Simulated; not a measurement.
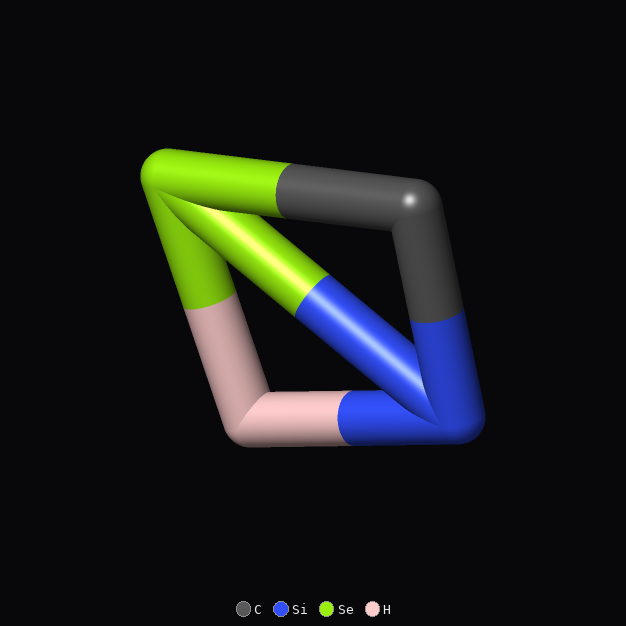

Starting geometry of the run.

Input file:

```yaml
crystal:
  periodic: [false, false, false]
  atoms:
    - {symbol: C, position_ang: [-0.713898, 0.109492, 0.855760]}
    - {symbol: Si, position_ang: [-0.915196, 0.296200, -0.535466]}
    - {symbol: Se, position_ang: [1.048110, -0.339492, 0.615961]}
    - {symbol: H, position_ang: [0.580984, -0.066200, -0.936255]}
basis:
  gaussian: {orbitals: def2-SVP}
total_charge: 1
hamiltonian: {xc: pbe, dispersion: d4}
relax: {f_tol: 0.03, max_steps: 250}
```

Command:

```sh
dft run in.yaml --threads 2 --pin off --events-out ev --progress --plain --max-ram 4352MiB
```

Output (its end):

```
mean field -74242.05158366 eV, -2728.3450726296 hartree, gradient 2.3e-5 eV, S^2 0.000000; 1 other end points of the search recorded, 0 dependent functions left out
the calculation of the forces begins
reference -74242.05160992 eV, -2728.3450735946 hartree; 27, 27 occupied and 42, 42 virtual orbitals, 758 factors
Total energy: -74242.15353139 eV, -2728.3488191393 hartree
Atom 0 at    -0.714258     0.077076     1.241111 Å, force     0.007491     0.002161     0.004887 eV/Å
Atom 1 at    -0.828317     0.285537    -0.746601 Å, force    -0.006644    -0.002891    -0.006384 eV/Å
Atom 2 at     0.964015    -0.330319     0.894002 Å, force    -0.005071    -0.002736     0.003104 eV/Å
Atom 3 at     0.578560    -0.032294    -1.388512 Å, force     0.004224     0.003467    -0.001607 eV/Å
Dipole moment:    -0.178085     0.105240    -0.654768 e Å
```

The calculation behind this (4 atoms in its input) took 12 s on 2 threads of Arm Neoverse V2. The host was shared, so the time is rough. The program was a development build.
